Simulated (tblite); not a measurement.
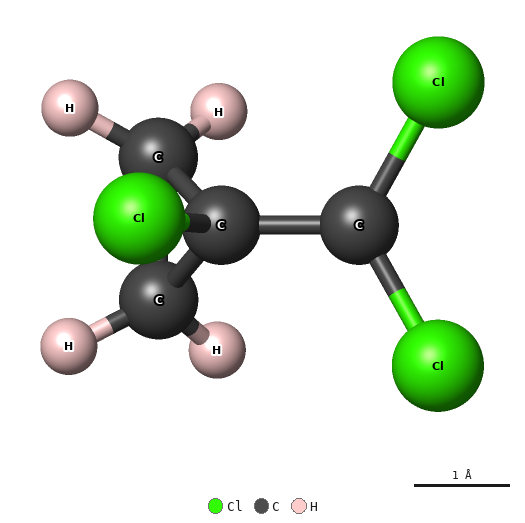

C$_{4}$H$_{4}$Cl$_{3}$ (multiplicity 2), before the relaxation. The picture is a ball-and-stick view, seen at a tilt.

Computed with GFN2-xTB geometry optimisation, gas phase (tblite 0.8.0).

```xyz
11

Cl    2.5719    0.1978   -1.1051
C     1.4917    0.2484    0.2252
Cl    2.0122    0.8705    1.7480
C     0.2144   -0.4392    0.1377
Cl    0.2685   -2.1713    0.5716
C    -1.0591    0.2949    0.5024
C    -0.7717   -0.0399   -0.9310
H    -0.9843    1.3421    0.8033
H    -1.8398   -0.2517    1.0111
H    -1.3762   -0.8179   -1.3897
H    -0.5222    0.7690   -1.5993
```

Q: Predict the outcome.

A: The largest move after the best rigid fit is that of Cl3, 0.12 Å. Largest moves by element: Cl 0.12 Å, C 0.09 Å, H 0.05 Å. Near-neighbour distances that change, for instance: C4–Cl5 1.786 → 1.814 Å, C2–Cl3 1.725 → 1.707 Å, C4–C6 1.515 → 1.498 Å, C6–H8 1.092 → 1.079 Å. Bond angles that change, for instance: Cl1–C2–Cl3 120.4° → 116.3°, C2–C4–C7 119.5° → 121.6°. After 26 geometry steps the energy has fallen by 1.42 kcal/mol. Cost: 0.22 s on 1 thread of Intel(R) Xeon(R) Platinum 8375C CPU @ 2.90GHz (shared host).

The structure at the end:

```xyz
11

Cl    2.6173    0.1170   -1.0353
C     1.4653    0.3307    0.2061
Cl    2.0773    0.7728    1.7368
C     0.1962   -0.3612    0.1219
Cl    0.3222   -2.1169    0.5619
C    -1.0896    0.3098    0.4958
C    -0.8093   -0.0304   -0.9378
H    -1.0370    1.3418    0.8068
H    -1.8235   -0.2764    1.0255
H    -1.3515   -0.8490   -1.3835
H    -0.5620    0.7647   -1.6241
```

The end point in the same view:

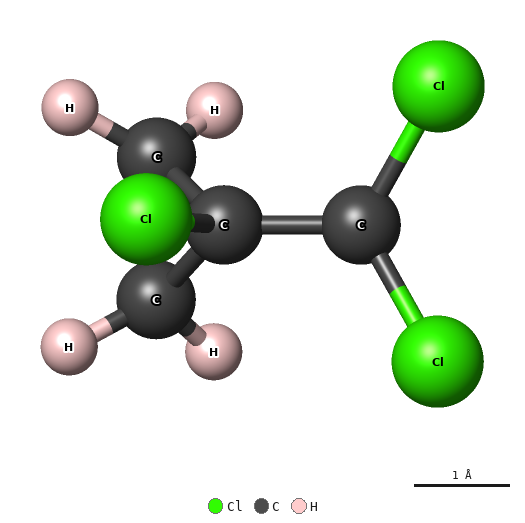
